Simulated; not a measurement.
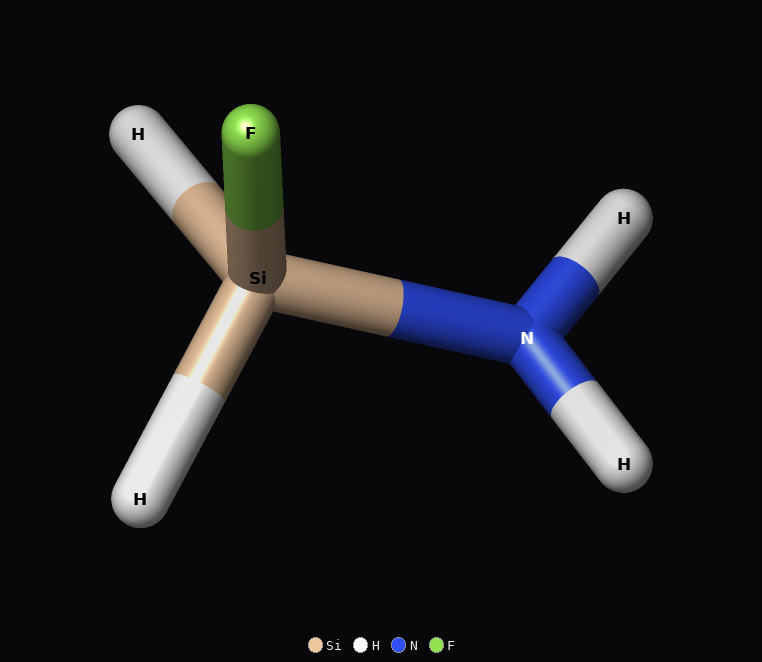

Rendered structure (stick style).

The computed structure is the end point of a PBE0-D4/def2-TZVP optimisation.

Description:

The molecule is FH4NSi. The point group is Cs. Coordination, clear cases only: 1 Si tetrahedral.

Cost: the PBE0-D4/def2-TZVP relaxation behind this (7 atoms in its input) took 4.7 s of wall time on 4 threads (processor not recorded). The program was a development build.
